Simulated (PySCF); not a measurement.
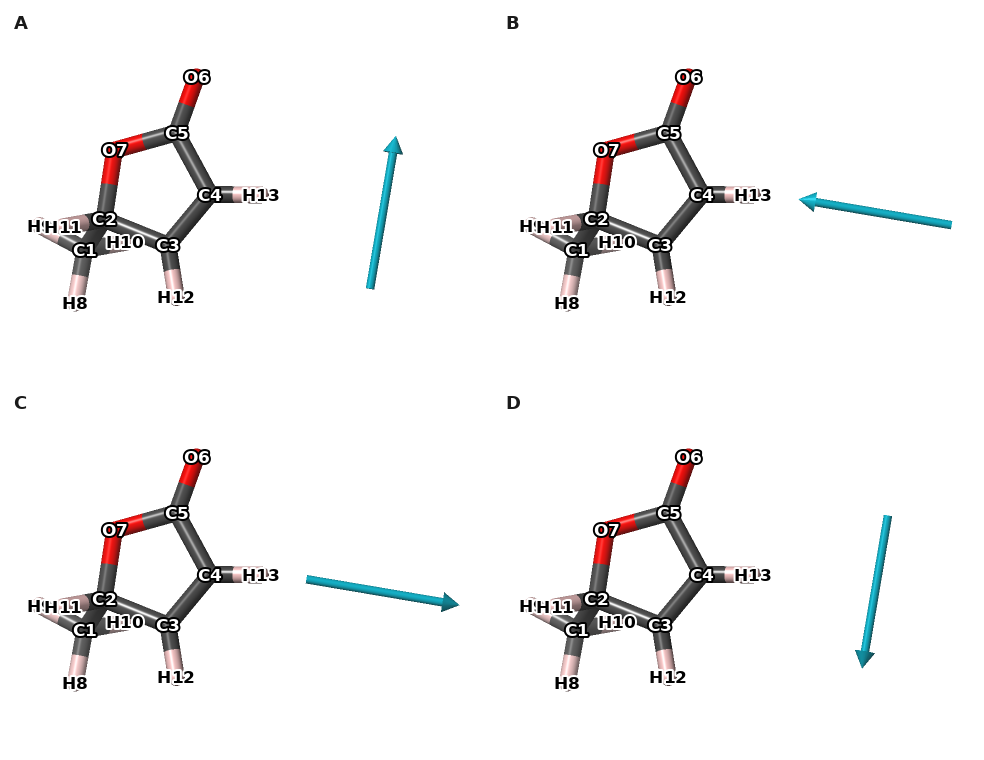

The same molecule four times, each with an arrow. The computed structure is the end point of a PBE0-D3(BJ)/def2-SVP optimisation. No frequency run is at hand to confirm it as a minimum. Method: PBE0/def2-SVPD in benzene (IEF-PCM) (PySCF 2.14.0).

Which arrow points along the dipole moment, from the negative to the positive end?

D. The dipole moment is 5.98 D; it points from the side of O6 to the side of H8 (the outermost atoms at the two ends).

The TDDFT PBE0/def2-SVPD run behind this (13 atoms in its input) took 38 s on one thread (processor not recorded).
